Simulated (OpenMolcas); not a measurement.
# A workflow on BH2 (boron dihydride)

We compute a single-point energy (ROHF/ANO-RCC-MB), then a single-point energy (CASSCF(3,3)/ANO-RCC-VTZP), then the energy (CASPT2(3,3)/ANO-RCC-VTZP) of BH2 (boron dihydride). 

The calculation is run with OpenMolcas 26.06.

## Step 1: The structure to begin with

The species is BH2 (3 atoms), meant as a doublet with charge 0. As SMILES, `[BH2]`. The coordinates come from a GFN2-xTB relaxation.

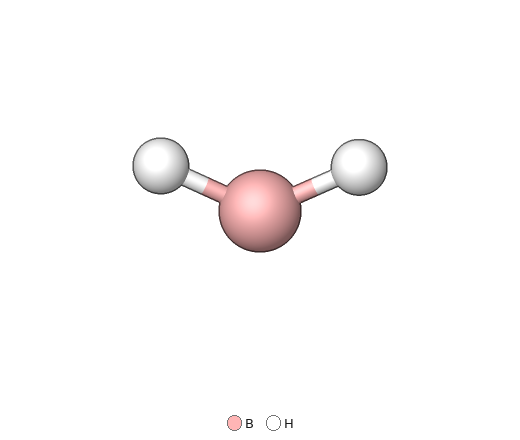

The structure, seen from a chosen angle (boron pink, hydrogen white).

## Step 2: A single-point energy at ROHF/ANO-RCC-MB (DKH2) (run 1)

Input file coord.xyz:

```xyz
3

B      0.262840    -0.166230     0.128640
H      0.280020     0.985320     0.260980
H     -0.542860    -0.819090    -0.389630
```

Input file step1.input:

```
&gateway
coord
coord.xyz
basis
ANO-RCC-MB
group
NoSym
&seward
&scf
uhf
spin
2
prorbitals
0
&rasscf
fileorb
$Project.UnaOrb
spin
2
nactel
1 0 0
inactive
3
ras2
1
outorbitals
Canonical
orblisting
Nothing
```

On the command line:

```console
$ export MOLCAS_MEM=1860
$ pymolcas step1.input > step1.log
```

The log of the run:

```text
--- Start Module: gateway ---
[...]
--- Stop Module: gateway /rc=_RC_ALL_IS_WELL_ ---
[...]
      Basis functions            7
[...]
--- Start Module: scf ---
[...]
       Convergence after   9 Iterations
[...]
::    Total SCF energy                                -25.7200602407
[...]
      Total spin, S                                     0.5007915576
[...]
--- Stop Module: scf /rc=_RC_ALL_IS_WELL_ ---
--- Start Module: rasscf ---
[...]
      Number of active orbitals                  1
[...]
      Spin quantum number                      0.5
[...]
      Active orbitals                            1
[...]
      Number of CSFs                             1
[...]
      Number of root(s) required                 1
[...]
      Convergence after  6 iterations
[...]
      printout of CI-coefficients larger than  0.05 for root  1
      energy=     -25.719650
      conf/sym  1     Coeff  Weight
             1  u   1.00000 1.00000
      Natural orbitals and occupation numbers for root  1
      sym 1:   1.000000
      ************************************************************************************************************************
      *                                                    Final results                                                     *
[...]
::    RASSCF root number  1 Total energy:    -25.71965002
[...]
      Total electronic charge=    7.000000
      Total            charge=   -0.000000
[...]
      Dipole Moment (debye):
      Origin of the operator (angstrom)=    0.2018   -0.1276    0.0988
                   X=  2.4747E-03               Y= -1.5848E-03               Z=  1.2091E-03           Total=  3.1776E-03
      Quadrupole Moment (debye*angstrom):
[...]
--- Stop Module: rasscf /rc=_RC_ALL_IS_WELL_ ---
[...]
```

Wall time 2.9 s (1 thread of Arm Neoverse V1, shared host); peak memory 0.37 GiB.

## Step 3: The energy at CASSCF(3,3)/ANO-RCC-VTZP (DKH2) (run 2)

coord.xyz is that of step 2.

Input file step2.input:

```
&GATEWAY
  COORD = coord.xyz
  BASIS = ANO-RCC-MB
  GROUP = NoSym

&SEWARD

&RASSCF
  FILEORB = $CurrDir/step1.RasOrb
  SPIN = 2
  NACTEL = 3 0 0
  INACTIVE = 2
  RAS2 = 3
  ORBLISTING = Nothing
>>> COPY $Project.RunFile RUNFIL1
>>> COPY $Project.RasOrb INPORB

&GATEWAY
  COORD = coord.xyz
  BASIS = ANO-RCC-VTZP
  GROUP = NoSym

&SEWARD
>>> COPY $Project.RunFile RUNFIL2

&EXPBAS

&RASSCF
  FILEORB = $Project.ExpOrb
  SPIN = 2
  NACTEL = 3 0 0
  INACTIVE = 2
  RAS2 = 3
  ORBLISTING = Nothing
  ORBAPPEAR = Compact
```

On the command line:

```console
$ export MOLCAS_MEM=1860
$ pymolcas step2.input > step2.log
```

The log of the run:

```text
--- Start Module: gateway ---
[...]
--- Stop Module: gateway /rc=_RC_ALL_IS_WELL_ ---
[...]
      Basis functions            7
[...]
      Number of active orbitals                  3
[...]
      Spin quantum number                      0.5
[...]
      Active orbitals                            3
[...]
      Number of CSFs                             8
[...]
      Number of root(s) required                 1
[...]
      Convergence after  4 iterations
[...]
      printout of CI-coefficients larger than  0.05 for root  1
      energy=     -25.720069
      conf/sym  111     Coeff  Weight
             1  2u0   0.99968 0.99936
      Natural orbitals and occupation numbers for root  1
      sym 1:   1.998727   1.000000   0.001273
      ************************************************************************************************************************
      *                                                    Final results                                                     *
[...]
::    RASSCF root number  1 Total energy:    -25.72006892
[...]
      Basis functions           58
[...]
--- Start Module: expbas ---
[...]
--- Stop Module: expbas /rc=_RC_ALL_IS_WELL_ ---
--- Start Module: rasscf ---
[...]
      Convergence after 19 iterations
[...]
      Natural orbitals and occupation numbers for root  1
      sym 1:   1.988144   0.999998   0.011858
      ************************************************************************************************************************
      *                                                    Final results                                                     *
[...]
::    RASSCF root number  1 Total energy:    -25.77538183
[...]
      Total electronic charge=    7.000000
      Total            charge=   -0.000000
[...]
      Dipole Moment (debye):
      Origin of the operator (angstrom)=    0.2018   -0.1276    0.0988
                   X= -3.9261E-01               Y=  2.0777E-01               Z= -1.9648E-01           Total=  4.8571E-01
      Quadrupole Moment (debye*angstrom):
[...]
--- Stop Module: rasscf /rc=_RC_ALL_IS_WELL_ ---
[...]
```

Run time: 6.6 s. Hardware: 1 thread of Arm Neoverse V1, shared host; peak memory 0.41 GiB.

## Step 4: A single-point energy at CASPT2(3,3)/ANO-RCC-VTZP (DKH2, ipea shift 0.25 Eh, pt2 variant SS) (run 3)

coord.xyz is that of step 3.

Input file step3.inp:

```
&GATEWAY
  COORD=coord.xyz
  BASIS=ANO-RCC-VTZP
  GROUP=NoSym

&SEWARD

&RASSCF
  FILEORB=$CurrDir/step2.RasOrb
  SPIN=2
  NACTEL=3 0 0
  INACTIVE=2
  RAS2=3
  ORBLISTING=Nothing
  ORBAPPEAR=Compact

&CASPT2
  IMAGINARY=0.2
```

On the command line:

```console
$ export MOLCAS_MEM=1860
$ pymolcas step3.inp > step3.log
```

The log of the run:

```text
--- Start Module: gateway ---
[...]
--- Stop Module: gateway /rc=_RC_ALL_IS_WELL_ ---
[...]
      Basis functions           58
[...]
--- Start Module: rasscf ---
[...]
      Number of active orbitals                  3
[...]
      Spin quantum number                      0.5
[...]
      Active orbitals                            3
[...]
      Number of CSFs                             8
[...]
      Number of root(s) required                 1
[...]
      Convergence after  4 iterations
[...]
      printout of CI-coefficients larger than  0.05 for root  1
      energy=     -25.775382
      conf/sym  111     Coeff  Weight
             1  2u0   0.99703 0.99407
             8  0u2   0.07699 0.00593
      Natural orbitals and occupation numbers for root  1
      sym 1:   1.988144   0.999998   0.011858
      ************************************************************************************************************************
      *                                                    Final results                                                     *
[...]
::    RASSCF root number  1 Total energy:    -25.77538183
[...]
      Total electronic charge=    7.000000
      Total            charge=   -0.000000
[...]
      Dipole Moment (debye):
      Origin of the operator (angstrom)=    0.2018   -0.1276    0.0988
                   X= -3.9261E-01               Y=  2.0778E-01               Z= -1.9648E-01           Total=  4.8571E-01
      Quadrupole Moment (debye*angstrom):
[...]
--- Stop Module: rasscf /rc=_RC_ALL_IS_WELL_ ---
[...]
--- Start Module: caspt2 ---
[...]
      E2 (Variational):          -0.0759457046
      Total energy:             -25.8513275392
[...]
      Reference weight:           0.97338
[...]
::    CASPT2 Root  1     Total energy:    -25.85132754
[...]
--- Stop Module: caspt2 /rc=_RC_ALL_IS_WELL_ ---
[...]
```

It took 4.2 s on 1 thread of Arm Neoverse V1, shared host; peak memory 0.41 GiB.

## Step 5: What came out

| quantity | value |
| --- | --- |
| run 1, ROHF/ANO-RCC-MB: total energy | -25.71965 Eh |
| run 1, ROHF/ANO-RCC-MB: dipole moment | 0.00 D |
| run 2, CASSCF(3,3)/ANO-RCC-VTZP | no result (a known fault or a wrong state: its values are left out) |
| run 3, CASPT2(3,3)/ANO-RCC-VTZP | no result (a known fault or a wrong state: its values are left out) |

2 of the 3 runs ended normally but are set aside, since settings or state are in doubt.
